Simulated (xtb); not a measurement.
Run report: AlBNH$_{4}$SF, geometry relaxation (part 1 of 3)

- system: AlBNH$_{4}$SF
- method: GFN2-xTB (xtb 6.7.1)

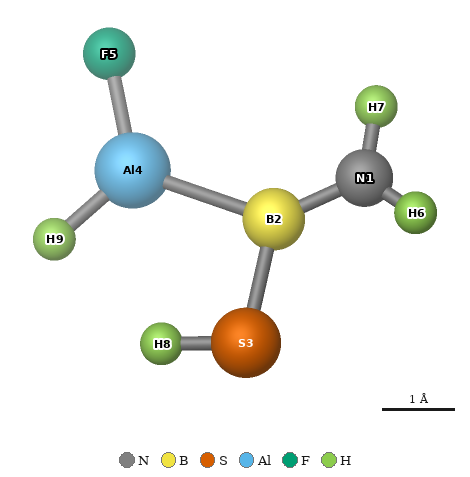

*The starting structure (ball-and-stick view, seen at an oblique angle; atoms are numbered from 1 in the order of the input). Sticks mark near contacts.*

Bond lengths as drawn: Al–B 2.23 Å, Al–F 1.71 Å, Al–H 1.47 Å, B–N 1.40 Å, B–S 1.81 Å, H–N 0.93 to 1.06 Å and H–S 1.19 Å.

## The input (start.xyz)
```
9
start
N      1.630390     0.535030    -0.780210
B      0.574070    -0.053120    -0.079510
S      0.707050    -1.509370     0.986670
Al    -1.634820     0.233120    -0.038490
F     -2.407040     1.569540    -0.778340
H      2.498260     0.229780    -0.674660
H      1.458890     1.333480    -1.451840
H     -0.404350    -1.600420     1.410840
H     -2.343370    -0.590680     0.958050
```

## File detailed.inp
```
$opt
   engine=lbfgs
$end
```

Run on 1 thread of Intel Xeon @ 2.50GHz (Skylake/Cascade Lake), 189 GiB of memory available, shared host.

Launched with:
```bash
xtb start.xyz --input detailed.inp --gfn 2 --opt tight --uhf 0 > xtb.out
```

## Output
```
* xtb version 6.7.1
   ID    Z sym.   atoms
    1    7 N      1
    2    5 B      2
    3   16 S      3
    4   13 Al     4
    5    9 F      5
    6    1 H      6-9

           -------------------------------------------------
          |                Calculation Setup                |
           -------------------------------------------------

          program call               : xtb start.xyz --input detailed.inp --gfn 2 --opt tight --uhf 0
          coordinate file            : start.xyz
          omp threads                :                     1

           -------------------------------------------------
          |                 G F N 2 - x T B                 |
           -------------------------------------------------

      * Hamiltonian:
        H0-scaling (s, p, d)           1.850000    2.230000    2.230000
        zeta-weighting                 0.500000
      * Dispersion:
        s8                             2.700000
        a1                             0.520000
        a2                             5.000000
        s9                             5.000000
      * Repulsion:
        kExp                           1.500000    1.000000
        rExp                           1.000000
      * Coulomb:
        alpha                          2.000000
        third order                    shell-resolved
        anisotropic                    true
        a3                             3.000000
        a5                             4.000000
        cn-shift                       1.200000
        cn-exp                         4.000000
        max-rad                        5.000000

          ...................................................
          :                      SETUP                      :
          :.................................................:
          :  # basis functions                  36          :
          :  # atomic orbitals                  34          :
          :  # shells                           16          :
          :  # electrons                        28          :
          :  max. iterations                   250          :
          :  Hamiltonian                  GFN2-xTB          :
          :  restarted?                      false          :
          :  GBSA solvation                  false          :
          :  PC potential                    false          :
          :  electronic temp.          300.0000000     K    :
          :  accuracy                    1.0000000          :
          :  -> integral cutoff          0.2500000E+02      :
          :  -> integral neglect         0.1000000E-07      :
          :  -> SCF convergence          0.1000000E-05 Eh   :
          :  -> wf. convergence          0.1000000E-03 e    :
          :  Broyden damping             0.4000000          :
          :  net charge                          0          :
          :  unpaired electrons                  0          :
          ...................................................

 iter      E             dE          RMSdq      gap      omega  full diag
   1    -15.2609822 -0.152610E+02  0.145E+01    2.38       0.0  T
   2    -15.2665551 -0.557286E-02  0.112E+01    2.97       1.0  T
   3    -15.3152948 -0.487397E-01  0.625E+00    2.80       1.0  T
   4    -15.3837427 -0.684479E-01  0.376E+00    3.29       1.0  T
   5    -15.4583227 -0.745800E-01  0.104E+00    3.33       1.0  T
   6    -15.4591210 -0.798332E-03  0.447E-01    3.30       1.0  T
   7    -15.4590095  0.111530E-03  0.314E-01    3.29       1.0  T
   8    -15.4592425 -0.232999E-03  0.153E-01    3.30       1.0  T
   9    -15.4592682 -0.257546E-04  0.387E-02    3.30       1.0  T
  10    -15.4592693 -0.107684E-05  0.325E-02    3.30       1.0  T
  11    -15.4592739 -0.464054E-05  0.106E-02    3.30       3.1  T
  12    -15.4592740 -0.387912E-07  0.196E-03    3.30      17.0  T
  13    -15.4592740 -0.325596E-07  0.435E-04    3.30      76.7  T
  14    -15.4592740  0.932463E-10  0.158E-04    3.30     210.3  T

   *** convergence criteria satisfied after 14 iterations ***

         #    Occupation            Energy/Eh            Energy/eV
      -------------------------------------------------------------
         1        2.0000           -0.7897079             -21.4890
       ...           ...                  ...                  ...
         8        2.0000           -0.4928780             -13.4119
         9        2.0000           -0.4905980             -13.3499
        10        2.0000           -0.4663742             -12.6907
        11        2.0000           -0.4443282             -12.0908
        12        2.0000           -0.4376799             -11.9099
        13        2.0000           -0.3843334             -10.4582
        14        2.0000           -0.3606730              -9.8144 (HOMO)
        15                         -0.2395301              -6.5179 (LUMO)
        16                         -0.2198078              -5.9813
        17                         -0.1797319              -4.8908
        18                         -0.1519440              -4.1346
        19                         -0.1285776              -3.4988
       ...                                ...                  ...
        34                          1.1589468              31.5365
      -------------------------------------------------------------
                  HL-Gap            0.1211429 Eh            3.2965 eV
             Fermi-level           -0.3001015 Eh           -8.1662 eV

 SCC (total)                   0 d,  0 h,  0 min,  0.025 sec
 SCC setup                      ...        0 min,  0.000 sec (  0.541%)
 Dispersion                     ...        0 min,  0.000 sec (  1.109%)
 classical contributions        ...        0 min,  0.000 sec (  0.094%)
 integral evaluation            ...        0 min,  0.003 sec ( 10.166%)
 iterations                     ...        0 min,  0.016 sec ( 66.837%)
 molecular gradient             ...        0 min,  0.005 sec ( 20.340%)
 printout                       ...        0 min,  0.000 sec (  0.803%)

         :::::::::::::::::::::::::::::::::::::::::::::::::::::
         ::                     SUMMARY                     ::
         :::::::::::::::::::::::::::::::::::::::::::::::::::::
         :: total energy             -15.328730852549 Eh    ::
         :: gradient norm              0.215368158055 Eh/a0 ::
         :: HOMO-LUMO gap              3.296465612449 eV    ::
         ::.................................................::
         :: SCC energy               -15.459267037643 Eh    ::
         :: -> isotropic ES            0.065228825916 Eh    ::
         :: -> anisotropic ES          0.002870847191 Eh    ::
         :: -> anisotropic XC         -0.002676453622 Eh    ::
         :: -> dispersion             -0.004815516797 Eh    ::
         :: repulsion energy           0.130536185094 Eh    ::
         :: add. restraining           0.000000000000 Eh    ::
         :: total charge              -0.000000000000 e     ::
         :::::::::::::::::::::::::::::::::::::::::::::::::::::

      -----------------------------------------------------------
     |                       L-ANC optimizer                     |
      -----------------------------------------------------------
          low memory version by Sebastian Ehlert

          ...................................................
          :                      SETUP                      :
          :.................................................:
          :   energy convergence        0.1000000E-05 Eh    :
          :   grad. convergence         0.8000000E-03 Eh/a0 :
          :   optimization log               true           :
          :   writing optlog all                1     steps :
          :   Hessian reset                    20     steps :
          :   maximium step len.        1.0000000     a0    :
          :   LBFGS images                     20           :
          ...................................................
 * calculating model hessian...
Using Lindh-Hessian (1995)
 Shifting diagonal of input Hessian by    1.0129425243358128E-002
 Lowest  eigenvalues of input Hessian
    0.010000    0.000000    0.000000    0.000000    0.000000    0.000000
    0.000000    0.010777    0.011619    0.014719    0.015722    0.020655
    0.023716    0.026070    0.048253    0.068534    0.073330    0.099812
 Highest eigenvalues
    0.605171    0.851242    1.161412    1.383782    1.613122    1.824189

........................................................................
.............................. CYCLE    1 ..............................
........................................................................

 iter      E             dE          RMSdq      gap      omega  full diag
   1    -15.4606448 -0.154606E+02  0.127E+00    3.51       0.0  T
   2    -15.4619347 -0.128987E-02  0.884E-01    3.50       1.0  T
   3    -15.4620543 -0.119631E-03  0.589E-01    3.50       1.0  T
   4    -15.4610326  0.102176E-02  0.573E-01    3.50       1.0  T
   5    -15.4621188 -0.108622E-02  0.889E-02    3.49       1.0  T
   6    -15.4621223 -0.353267E-05  0.258E-02    3.50       1.3  T
   7    -15.4621231 -0.781932E-06  0.815E-03    3.49       4.1  T
   8    -15.4621232 -0.622344E-07  0.246E-03    3.50      13.6  T
   9    -15.4621232 -0.158429E-07  0.745E-04    3.50      44.7  T
  10    -15.4621232 -0.765258E-09  0.220E-04    3.50     151.4  T
     SCC iter.                  ...        0 min,  0.007 sec
     gradient                   ...        0 min,  0.004 sec
 * total energy  :   -15.3556642 Eh     change       -0.2693332E-01 Eh
   gradient norm :     0.0690952 Eh/a0  converged?    E=F G=F D=F
   step length   :     0.3283007 a0

........................................................................
.............................. CYCLE    2 ..............................
........................................................................

 iter      E             dE          RMSdq      gap      omega  full diag
   1    -15.4628012 -0.154628E+02  0.159E+00    3.50       0.0  T
   2    -15.4639792 -0.117796E-02  0.117E+00    3.44       1.0  T
   3    -15.4639581  0.210501E-04  0.836E-01    3.43       1.0  T
   4    -15.4624905  0.146756E-02  0.561E-01    3.43       1.0  T
   5    -15.4641735 -0.168295E-02  0.690E-02    3.43       1.0  T
   6    -15.4641740 -0.521451E-06  0.245E-02    3.43       1.4  T
   7    -15.4641736  0.412086E-06  0.120E-02    3.43       2.8  T
   8    -15.4641741 -0.511640E-06  0.208E-03    3.43      16.1  T
   9    -15.4641741 -0.767695E-08  0.872E-04    3.43      38.2  T
  10    -15.4641741 -0.217737E-08  0.191E-04    3.43     174.8  T
     SCC iter.                  ...        0 min,  0.006 sec
     gradient                   ...        0 min,  0.005 sec
 * total energy  :   -15.3584673 Eh     change       -0.2803096E-02 Eh
   gradient norm :     0.0289263 Eh/a0  converged?    E=F G=F D=F
   step length   :     0.4065199 a0

........................................................................
.............................. CYCLE    3 ..............................
........................................................................

 iter      E             dE          RMSdq      gap      omega  full diag
   1    -15.4573296 -0.154573E+02  0.248E+00    3.50       0.0  T
   2    -15.4614854 -0.415582E-02  0.186E+00    3.40       1.0  T
   3    -15.4615098 -0.244043E-04  0.135E+00    3.40       1.0  T
   4    -15.4614960  0.138328E-04  0.116E-01    3.39       1.0  T
   5    -15.4615051 -0.914300E-05  0.896E-02    3.39       1.0  T
   6    -15.4615286 -0.235039E-04  0.234E-02    3.39       1.4  T
   7    -15.4615286  0.295934E-07  0.882E-03    3.39       3.8  T
   8    -15.4615289 -0.275702E-06  0.238E-03    3.39      14.0  T
   9    -15.4615289 -0.129336E-07  0.784E-04    3.39      42.5  T
  10    -15.4615289 -0.341398E-10  0.301E-04    3.39     110.9  T
     SCC iter.                  ...        0 min,  0.006 sec
     gradient                   ...        0 min,  0.004 sec
 * total energy  :   -15.3587759 Eh     change       -0.3085922E-03 Eh
   gradient norm :     0.0250214 Eh/a0  converged?    E=F G=F D=F
   step length   :     0.4691902 a0

........................................................................
.............................. CYCLE    4 ..............................
........................................................................
```

The xtb run behind this (9 atoms in its input) took 0.31 s (wall time) on one thread of Intel Xeon at 2.5 GHz (Skylake/Cascade Lake). The machine was shared with other jobs, which can slow a run.
